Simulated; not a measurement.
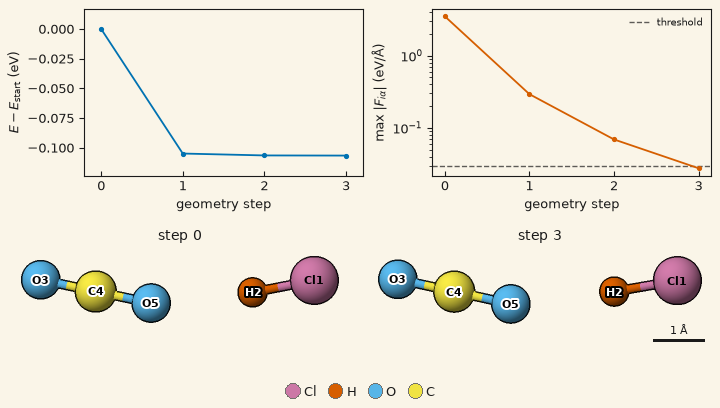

First and last geometry of a relaxation of CHClO2 (coarse preliminary run), with the history of the run. Style: ball-and-stick. Shown at a tilt.

Theory: RKS PBE-D4/def2-SVP. Set-up: force threshold 0.03 eV/Å; at most 250 steps.

> Read the history and describe the run.

It converged. After 3 geometry steps the energy has fallen by 0.107 eV. The largest force component goes from 3.5 to 0.028 eV/Å. The largest move after the best rigid fit is that of Cl1, 0.062 Å. Largest moves by element: Cl 0.062 Å, O 0.060 Å, H 0.038 Å, C 0.031 Å. Near-neighbour distances that change, for instance: O3–C4 1.141 → 1.171 Å, C4–O5 1.148 → 1.176 Å, Cl1–H2 1.275 → 1.299 Å. The run took 3.1 s on 2 threads of Arm Neoverse V1, with other jobs on the host.
